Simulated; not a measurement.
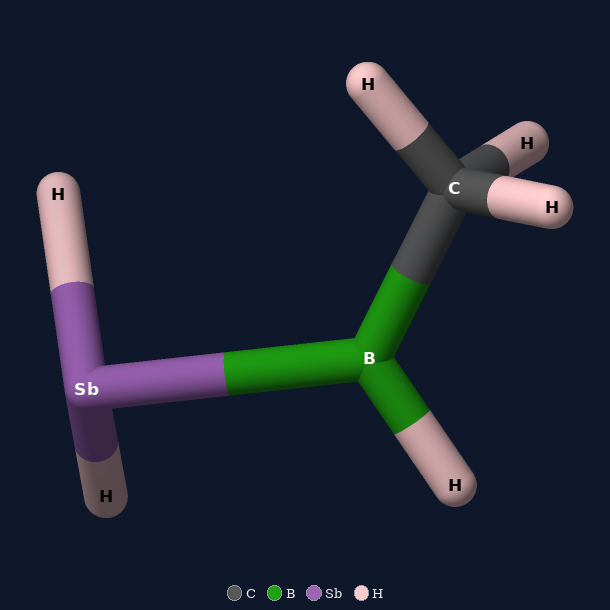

Starting geometry of the run.

Input:

```yaml
crystal:
  periodic: [false, false, false]
  atoms:
    - {symbol: C, position_ang: [-0.696545, 0.976654, -0.600458]}
    - {symbol: B, position_ang: [0.386180, -0.132177, -0.547035]}
    - {symbol: Sb, position_ang: [1.415246, -0.767032, 1.323686]}
    - {symbol: H, position_ang: [-1.637767, 0.449265, -0.824524]}
    - {symbol: H, position_ang: [-0.551655, 1.662636, -1.441476]}
    - {symbol: H, position_ang: [-0.856675, 1.545286, 0.316368]}
    - {symbol: H, position_ang: [0.752715, -0.653490, -1.562157]}
    - {symbol: H, position_ang: [1.257968, -2.435018, 1.019162]}
    - {symbol: H, position_ang: [0.019032, -0.692423, 2.299233]}
basis:
  gaussian: {orbitals: def2-SVP}
hamiltonian: {xc: {name: BLYP}, dispersion: d4}
md: {timestep: 0.5 fs, n_steps: 50, ensemble: nvt_nose_hoover, temperature: 700, initial_velocities: maxwell_boltzmann, seed: 734}
```

It was started with:

```sh
dft run in.yaml --threads 2 --pin off --events-out ev --progress --plain --max-ram 4352MiB
```

Result (its end):

```
mean field -8343.38733326 eV, -306.6138291462 hartree, gradient 2.4e-5 eV, S^2 0.000000; 1 other end points of the search recorded, 0 dependent functions left out
the calculation of the forces begins
reference -8343.38766399 eV, -306.6138413004 hartree; 20, 20 occupied and 64, 64 virtual orbitals, 976 factors
md step    50: t =    25.00 fs  T =   458.6 K  F+E_penalty+E_count = -8343.73202522 eV  E_kin = 0.414944 eV  conserved = -8343.32518436 eV  (27 SCF iters, 3 dispersion substeps)
Total energy: -8343.73235596 eV, -306.6265084965 hartree
Atom 0 at    -0.759269     1.034465    -0.645492 Å, force     1.203059    -0.442869     0.665165 eV/Å
Atom 1 at     0.325394    -0.126433    -0.685870 Å, force     0.159846     0.977029     1.507723 eV/Å
Atom 2 at     1.428276    -0.778077     1.339118 Å, force     0.069511     0.840085    -1.013741 eV/Å
Atom 3 at    -1.619950     0.521084    -1.026726 Å, force    -1.444644    -0.763855    -0.558558 eV/Å
Atom 4 at    -0.654952     1.890165    -1.313488 Å, force     0.426645     0.359027    -0.594490 eV/Å
Atom 5 at    -1.044934     1.422546     0.334601 Å, force    -0.031653     0.059741     0.546760 eV/Å
Atom 6 at     0.805682    -0.457211    -1.710728 Å, force     0.211331    -0.478504    -0.718721 eV/Å
Atom 7 at     1.242554    -2.464227     1.355375 Å, force    -0.208742    -0.510398    -0.101198 eV/Å
Atom 8 at     0.080498    -0.452346     2.328961 Å, force    -0.385353    -0.040256     0.267060 eV/Å
Dipole moment:    -0.165422     0.106778    -0.138541 e Å
```

The calculation finished and met its thresholds.

Cost: the run behind this (9 atoms in its input) took 59 s of wall time on 2 threads of Arm Neoverse V1. The host was shared with other jobs. The program was a development build.
